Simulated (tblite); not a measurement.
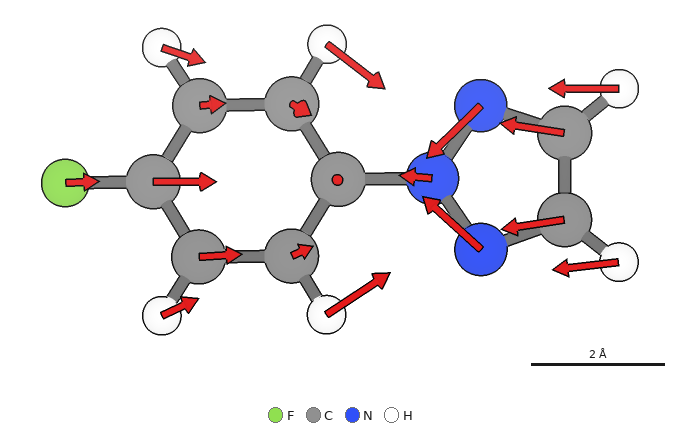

This is a relaxation of C8H6FN3. The starting structure is drawn; red arrows show the displacements, 20 times their true length. The two geometries are superimposed by the best rigid fit.

A ball-and-stick model, seen at a tilt.

All numbers below come from GFN2-xTB geometry optimisation, gas phase (tblite 0.8.0). 

**Describe the change and its energy.**

An N atom moves most after the best rigid fit: 0.062 Å. By element the largest moves are N 0.062 Å, H 0.059 Å, C 0.050 Å, F 0.027 Å. Near-neighbour distances that change, for instance: N–N 1.362 → 1.317 Å, C–N 1.416 → 1.393 Å, C–N 1.343 → 1.320 Å, C–F 1.325 → 1.348 Å. Among the angles between lasting bonds that change: N–N–C 102.4° → 104.7°, N–N–C 102.5° → 104.7°. After 17 geometry steps the energy has fallen by 0.214 eV.
